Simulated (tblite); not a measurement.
## Run report: C₆H₁₁NO, relaxed scan

System: C₆H₁₁NO, SMILES OC[C@@H]1CC=NCC1.
Method: GFN2-xTB relaxed scan under a harmonic restraint, gas phase (tblite 0.8.0).

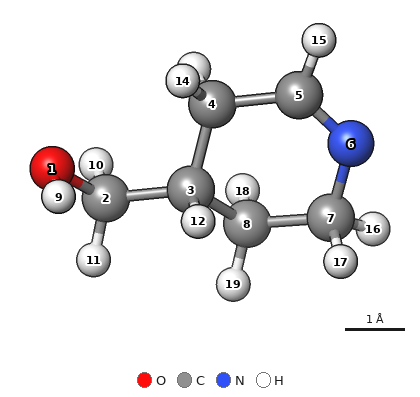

*The input geometry (ball-and-stick view, seen at a tilt; atoms are numbered from 1 in the order of the input).*

## Results in brief

| quantity | value |
| --- | --- |
| outcome | converged |
| hardware | 1 CPU thread, shared host |
| wall time | 2.2 s |
| peak memory | 0.19 GiB |

## Input
```
{"job": {"xc": "GFN2-xTB", "basis": "xTB", "coordinate": [["t", [6, 7, 2, 3], 1.0]], "kind": "drive"}, "charge": 0, "multiplicity": 1}
O      2.866781    -0.430731     0.175458
C      1.616654    -1.054875     0.341160
C      0.451466    -0.217845    -0.197270
C      0.361083     1.134835     0.511509
C     -0.935622     1.819591     0.189224
N     -1.963892     1.306301    -0.314339
C     -2.000311    -0.091119    -0.647971
C     -0.885797    -0.935989    -0.023777
H      3.014207    -0.277364    -0.764564
H      1.506693    -1.202186     1.418527
H      1.611759    -2.043229    -0.143415
H      0.617243    -0.041570    -1.268934
H      0.414166     0.990885     1.595573
H      1.197388     1.779576     0.234491
H     -0.991625     2.878626     0.420469
H     -2.983601    -0.460983    -0.341344
H     -1.960908    -0.153272    -1.741602
H     -1.084184    -1.070227     1.041801
H     -0.861302    -1.921174    -0.492458
```

The first line tells a small driver script what to run in tblite; the rest is the geometry in Å.

Launch command:
```bash
OMP_NUM_THREADS=1 python <driver script> task.json out
```

## Output
```
point  coordinate     E/eV
  0     47.800     -691.94971
  1     34.700     -691.84064
  2     21.100     -691.72447
  3      6.600     -691.83110
  4     -6.700     -691.83809
  5    -20.100     -691.84136
  6    -33.800     -691.86119
  7    -47.600     -691.95423
  8    -59.900     -691.97875
```

Hardware used: one thread of Arm Neoverse V2. The machine was shared with other jobs.
